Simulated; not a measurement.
## Run report: CaMg, single-point calculation

System: CaMg (Pm-3m, 2 atoms in the cell).
Method: DFT r2SCAN, scalar-relativistic, plane waves, PAW, no spin polarisation.

The structure was made by a generator, so it may or may not be a known phase. Figures and captions count atoms from 1; the log counts them from 0 in places.

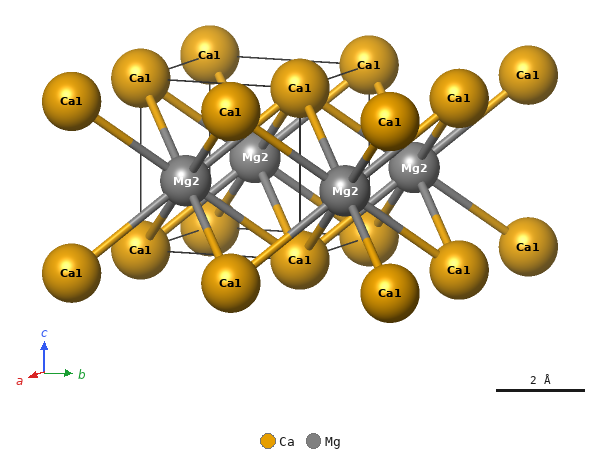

Figure 1. The structure (ball-and-stick view of the cell of the calculation, repeated 2 × 2 × 1, seen slightly off an axis; atoms are numbered from 1 in the order of the input). An atom can appear more than once, as a periodic image.

## Input
```yaml
crystal:
  lattice:
    - [3.9689374384, 0.0, 0.0]
    - [0.0, 3.9689374384, 0.0]
    - [0.0, 0.0, 3.9689374384]
  atoms:
    - { symbol: Ca, position: [0.0, 0.0, 0.0] }
    - { symbol: Mg, position: [0.5, 0.5, 0.5] }
basis:
  ecutwfc: 500
kpoints:
  mp_grid: { grid: [14, 14, 14] }
  band_path:
    path:
      - [[0.0, 0.0, 0.0], [0.0, 0.5, 0.0], [0.5, 0.5, 0.0], [0.0, 0.0, 0.0], [0.5, 0.5, 0.5], [0.0, 0.5, 0.0]]
      - [[0.5, 0.5, 0.5], [0.5, 0.5, 0.0]]
    npoints: 14
hamiltonian:
  xc: r2scan
scf:
  occupations: { method: gaussian, width: 0.1 }
  n_extra_bands: 6
output:
  forces: true
  stress: true
  eigenvalues: true
  populations: true
  dos: { projected: true, de: 0.02, nscf_kmesh: { grid: [17, 17, 17] } }
  bader: true
  write_density: true
  write_potential: true
  elf: true
  volumetric_format: npy
```

Run as:
```bash
dft run input.yaml --threads 1 --pin off --max-ram 2560MiB --backend cpu --events-out ev --progress --plain --runs-dir out
```

## What the program printed
```
scf.n_extra_bands = 6 over 10 filled bands (N_el = 20.0): the run solves 16 bands
Engine: dft, x86_64-unknown-linux-gnu
Pseudopotentials: kind: paw
Pseudopotential: Ca, paw, valence charge 10, recommended cutoff 500 eV (meta_gga), Ca.paw
Pseudopotential: Mg, paw, valence charge 10, recommended cutoff 500 eV (meta_gga), Mg.paw
Functional definition: r2SCAN
  parameter k0 = 0.174
  parameter k1 = 0.065
  parameter a1 = 4.9479
  exchange = r2scan_x(k0 = k0, k1 = k1, a1 = a1)
  correlation = r2scan_c
Crystal: 2 atoms, lattice volume = 62.521 Å³
Basis set: ecut = 500 eV, 1575 PW (Γ), exchange–correlation on 120×120×120 points (64 copies of the dense FFT grid, shifted against one another)
Bands: 16, of which v1, the nominal top of the filled ones, is band 10 counted from 1 (9 counted from 0)
Symmetry: 48 space group operations
Space group: Pm-3m (ITA 221), of the structure as read, at distance tolerance 4.0e-5 Å
k-points: 120 of 2744
Non-local potential: Ca, projectors of the file, l = 0: 3, l = 1: 2, l = 2: 2
Non-local potential: Mg, projectors of the file, l = 0: 3, l = 1: 2, l = 2: 1
PAW form: soft (Blöchl's): semilocal exchange-correlation on the pseudo side does not see the compensation charge
PAW frozen core: Ca, regenerated for the run's functional (the file was generated under x = pbe(κ = 0.804, μ = 0.2195149727645171), c = pbe(β = 0.06672455060314922))
PAW frozen core: Mg, regenerated for the run's functional (the file was generated under x = pbe(κ = 0.804, μ = 0.2195149727645171), c = pbe(β = 0.06672455060314922))
PAW one-centre angular grid: Ca, 302 points (default); XC on 160 Gauss nodes
PAW one-centre angular grid: Mg, 302 points (default); XC on 224 Gauss nodes
Initial density: superposition of atomic densities (neutral atoms: chi_scale 0, normalization atom), corrected by the library's trained network
Initial wavefunctions: pseudopotential atomic-orbital guess
Functional: x = r2scan, c = r2scan; τ floored in thin density (d = 2e-4 eV/Å³)
SCF iter   1: F=—  HF=-3748.218770 eV  |F-HF|=—  |Δ(HF+E_count)|=         —  Δρ=6.02e-3  dr2=1.55e-2  dr2_τ=1.80e-3  ethr=1.77e-3  ⟨swp⟩=6.5  Hψ=12344  notcnv=0
preconditioner: auto → Kerker (q_TF=auto, 2.256 Å⁻¹)  [metal: Δε(μ)=0.030 eV  Ē_g=5.294 eV  σ=0.100 eV  W_gap=0.17  n_scr=18 (ndim 8)  ℏωp=9.4 eV  f_vac=0.000  D(μ)=1.29/eV (n_scr^D=6)]
SCF iter   2: F=—  HF=-3748.247484 eV  |F-HF|=—  |Δ(HF+E_count)|=   2.87e-2  Δρ=2.68e-3  dr2=4.72e-3  dr2_τ=9.92e-5  ethr=7.76e-5  ⟨swp⟩=2.0  Hψ=4641  notcnv=0  defer=159
SCF iter   3: F=—  HF=-3748.247071 eV  |F-HF|=—  |Δ(HF+E_count)|=   4.13e-4  Δρ=8.86e-4  dr2=8.53e-4  dr2_τ=1.64e-5  ethr=2.36e-5  ⟨swp⟩=3.0  Hψ=3293  notcnv=0  defer=159
SCF iter   4: F=—  HF=-3748.247093 eV  |F-HF|=—  |Δ(HF+E_count)|=   2.16e-5  Δρ=2.35e-4  dr2=1.97e-5  dr2_τ=1.77e-6  ethr=4.26e-6  ⟨swp⟩=2.0  Hψ=2368  notcnv=0  defer=159
SCF iter   5: F=—  HF=-3748.247092 eV  |F-HF|=—  |Δ(HF+E_count)|=   2.56e-7  Δρ=2.93e-5  dr2=4.32e-7  dr2_τ=1.07e-7  ethr=9.84e-8  ⟨swp⟩=2.0  Hψ=2850  notcnv=0  defer=159
SCF iter   6: F=-3748.247093 eV  HF=-3748.247093 eV  |F-HF|=4.11e-9  |Δ(HF+E_count)|=   2.56e-7  Δρ=5.59e-6  dr2=1.57e-8  dr2_τ=1.46e-9  ethr=5.00e-10  ⟨swp⟩=12.6  Hψ=14163  notcnv=0
SCF 1 converged in 6 iterations: F = -3748.247093 eV  dr2 = 1.57e-8
  greatest PAW one-centre occupation: 1.000 electrons in one spin orbital (limit 2), on the Mg atom at site 1 (counted from 0), in its partial waves of l = 0
```

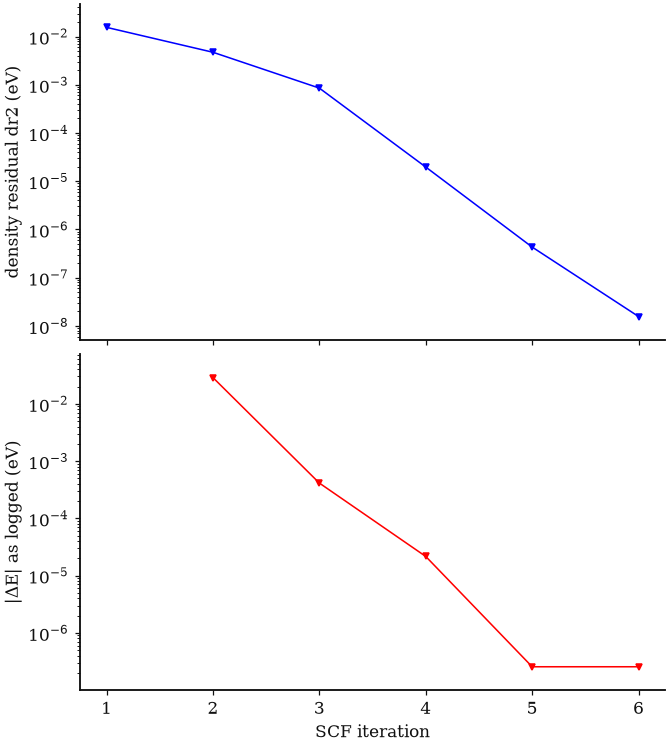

Figure 2. Convergence of the self-consistent field: density residual dr2 and size of the energy change against the SCF iteration. The residual falls at every step.

```
NSCF: frozen V_eff on 86 k-points
NSCF: frozen V_eff on 165 k-points
SCF converged after 6 iterations
Free energy (F): -3748.247093 eV
Harris-Foulkes:  -3748.247093 eV  (|F-HF|=4.11e-9)
Internal energy: -3748.240571 eV  (E = F + TS)
E sigma→0 (E₀):  -3748.243832 eV
Entropy (-TS):   -0.006522 eV (-3.261 meV/atom)
Fermi energy:    5.297771 eV
--- Per-component energies (eV) ---
  E_band       = -549.948554
  E_kinetic    = 350.037152
  E_local      = -2492.076154  (includes V_loc(G=0)·N_el)
  E_nonlocal   = 159.260344
  E_hartree    = 876.673704
  E_xc         = -161.410430
  E_vxc        = -229.720314  (∫ρ·V_xc dr)
  E_paw        = -1160.133195  (= ΣΔE_a)
  E_vpaw       = -104.842922  (= ΣTr[D̂ρ^β])
  E_aug_tail   = -0.000006  (compensation charges beyond the density's cutoff)
  E_vtau       = 14.045816  (kinetic-family band-sum trace: ∫τ·v_τ [+ j·A + Jᵃ·Aᵃ] dr)
  E_ewald      = -1320.345113
  E_core_change = -0.246873  (= ΣΔE_core)
  E_smearing   = -0.006522  (= −TS)
  E_closure    = -0.000000  (closes the sum)
  Σ components = -3748.247093   (vs F -3748.247093, Δ=0.00e0)
--- Forces (eV/Å), atoms counted from 1 ---
  atom   1  Ca    -0.00000000    -0.00000000     0.00000000
  atom   2  Mg     0.00000000    -0.00000000     0.00000000
  max |Σ_I F_I| component: 6.51e-29 eV/Å
--- Stress (GPa, compression-positive) ---
        0.063308       0.000000       0.000000
        0.000000       0.063308       0.000000
        0.000000       0.000000       0.063308
  P = ⅓ Tr σ = 0.0633 GPa (0.633 kbar)
--- Band table (eV; the first three rows and the last of 120) ---
  k-point 0: bands = ["-73.5140", "-38.6108", "-38.6108", "-38.6108", "-37.9904", "-18.0808", "-18.0808", "-18.0808", "-0.1565", "6.4957", "6.4957", "9.5338", "9.5338", "9.5338", "9.5649", "9.5649"]
  k-point 1: bands = ["-73.5140", "-38.6109", "-38.6108", "-38.6108", "-37.9902", "-18.0844", "-18.0805", "-18.0805", "-0.1003", "6.3861", "6.5282", "9.1441", "9.1441", "9.4540", "9.5426", "9.9905"]
  k-point 2: bands = ["-73.5140", "-38.6111", "-38.6108", "-38.6108", "-37.9896", "-18.0945", "-18.0796", "-18.0796", "0.0673", "6.0347", "6.6231", "8.7818", "8.7818", "9.3052", "9.5675", "10.4625"]
  k-point 119: bands = ["-73.5139", "-38.6118", "-38.6118", "-38.6118", "-37.9783", "-18.1349", "-18.1349", "-18.1349", "5.0009", "5.0009", "5.0009", "7.0262", "8.1128", "8.1128", "8.1128", "10.3791"]
--- Löwdin populations: 2 sites ---
  site symbol       q [e]
     0     Ca      9.2913
     1     Mg      9.5269
  spilling = 0.059087 (of n_electrons = 20.000000)
--- Bader charges: 2 sites ---
  site symbol  charge [e]  shift [e]
     0     Ca      1.2017     0.0000
     1     Mg     -1.2017     0.0000
  estimated error of the sums over rays = 1.3e-4 e
```

## File bader_charges.tsv
```
# site	symbol	x_ang	y_ang	z_ang	partial_charge_e	electrons	volume_ang3	relative_density_drop	shared_charge_e	partial_wave_shift_e
# quadrature_error_electrons = 1.3e-4
0	Ca	0.0000	0.0000	0.0000	1.20175	18.79825	18.34	-	1.20175	0.00000
1	Mg	1.9845	1.9845	1.9845	-1.20175	13.20175	44.18	-	-1.20175	0.00000
```

## File populations.tsv
```
# site	symbol	l	j	q
# orbitals = lowdin
# n_electrons = 20.000000
# spilling = 0.059087
0	Ca	0_3S	-	1.997083
0	Ca	0_4S	-	1.295503
0	Ca	1_3P	-	5.998746
1	Mg	0_2S	-	1.998511
1	Mg	0_3S	-	1.528586
1	Mg	1_2P	-	5.999830
```

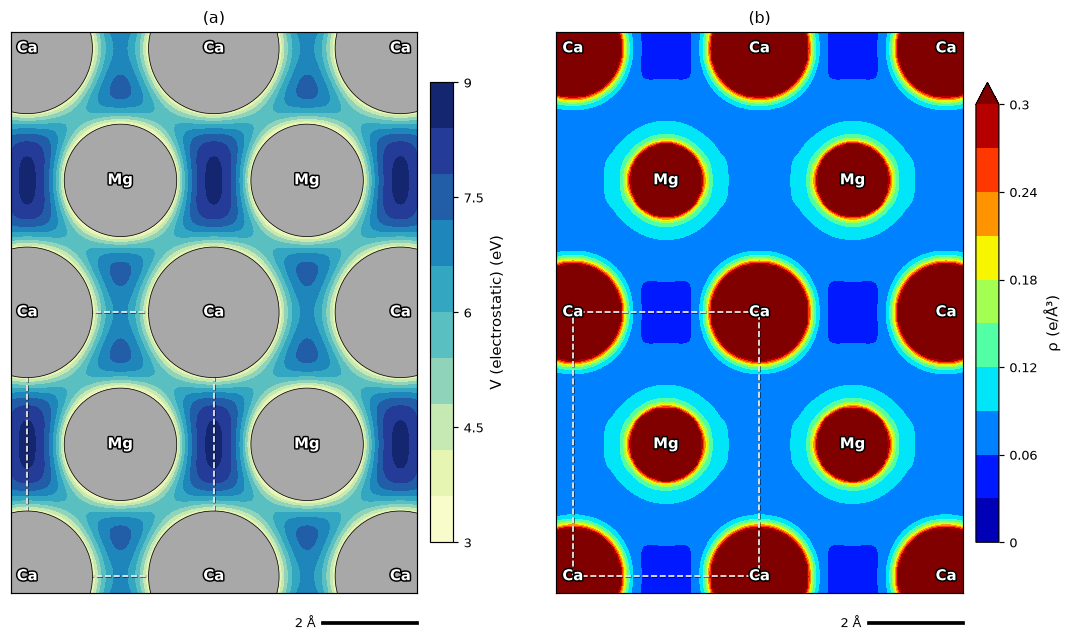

Figure 3. (a) electrostatic potential (local pseudopotential plus Hartree) felt by an electron; (b) valence pseudo-density on the (011̄) plane of the conventional cell. Grey discs, where drawn, cover atomic cores. Ca–Mg (3.44 Å): ρ at the midpoint is about 0.07 e/Å³. Away from the nuclei the density in this plane falls to 0.05 e/Å³ at its lowest. Outside the cores the potential energy rises away from the atoms and is highest about 2.0 Å from the nearest atoms; outside the discs it spans about 6 eV, and its zero is arbitrary. Core electrons are frozen (PAW), so the fields are smoothed inside the atomic spheres.

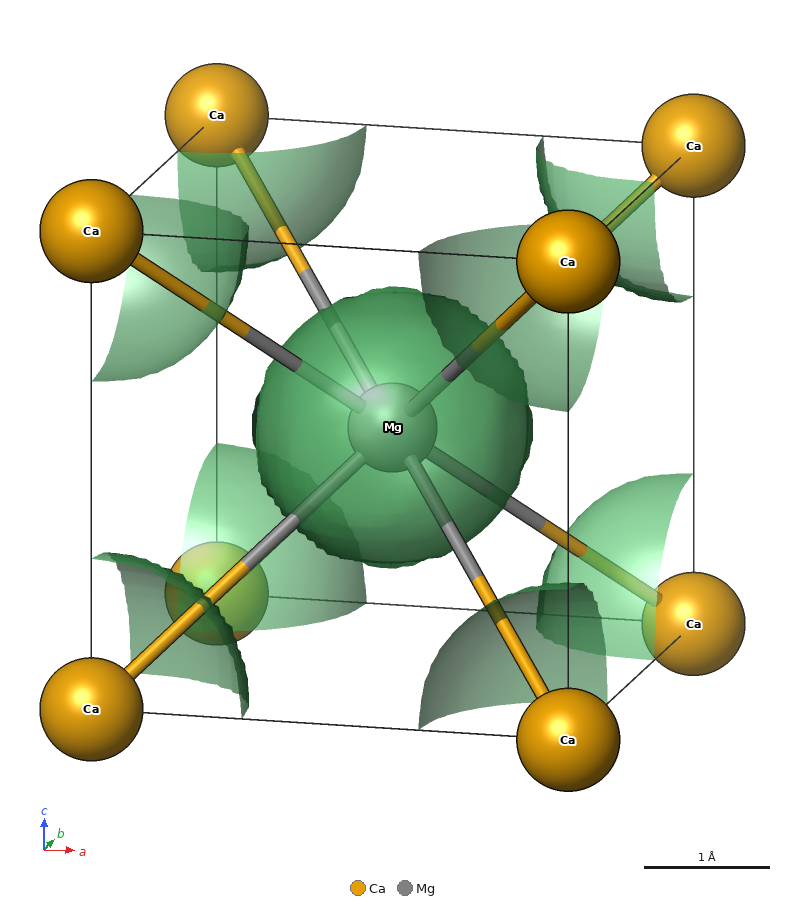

Figure 4. Isosurface of the valence charge density (pseudo) at 0.1 e/Å³ (green), seen slightly off an axis. Sticks mark near contacts. The outline is the cell set on symmetry axes. At this value the density breaks into separate islands; it holds about 80 % of the electrons treated as valence (semicore included). It is pinched off along the Ca–Mg (3.44 Å) contacts. On the grid the lowest density along these lines, outside the cores, is 0.07 e/Å³ (Ca–Mg, 3.44 Å).

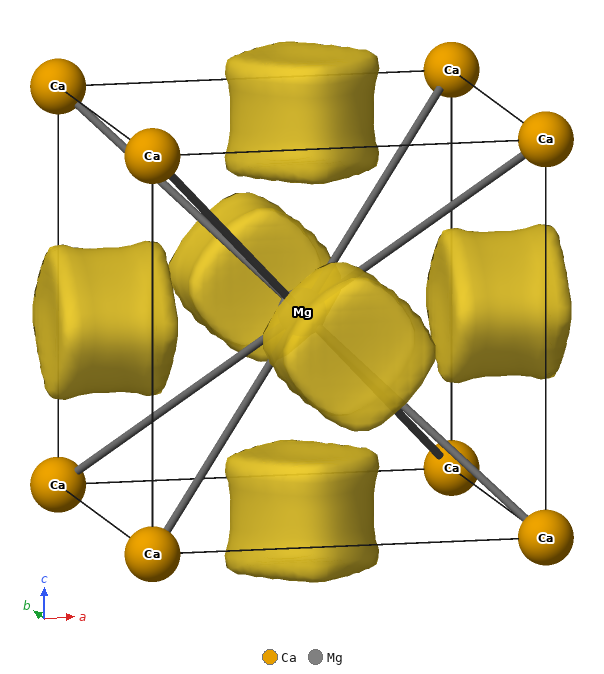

Figure 5. Isosurface of the electron localisation function at 0.65 (yellow), seen slightly off an axis. Only the valence region is drawn (cores and ρ < 0.01 e/Å³ removed). Sticks mark near contacts. The outline is the cell set on symmetry axes. Profiles from the grid: Ca–Mg (3.44 Å): the ELF is about 0.35 at the midpoint; no shared electron pair.

## Key numbers

```json
{"quantity": "outcome", "value": "converged"}
{"quantity": "space group (tolerance 0.01 Å)", "value": "Pm-3m (221)"}
{"quantity": "electrons treated", "value": "20"}
{"quantity": "free energy", "value": "−3748.2471 eV"}
{"quantity": "Fermi energy", "value": "5.298 eV"}
{"quantity": "gap on the k-point mesh", "value": "none (metallic)"}
{"quantity": "pressure", "value": "0.06 GPa"}
{"quantity": "largest force (length of the vector)", "value": "under 0.001 eV/Å"}
{"quantity": "hardware", "value": "1 thread of AMD EPYC (Zen 3), 24 GiB of memory available, shared host"}
{"quantity": "wall time", "value": "25 s"}
{"quantity": "peak memory", "value": "0.55 GiB"}
```
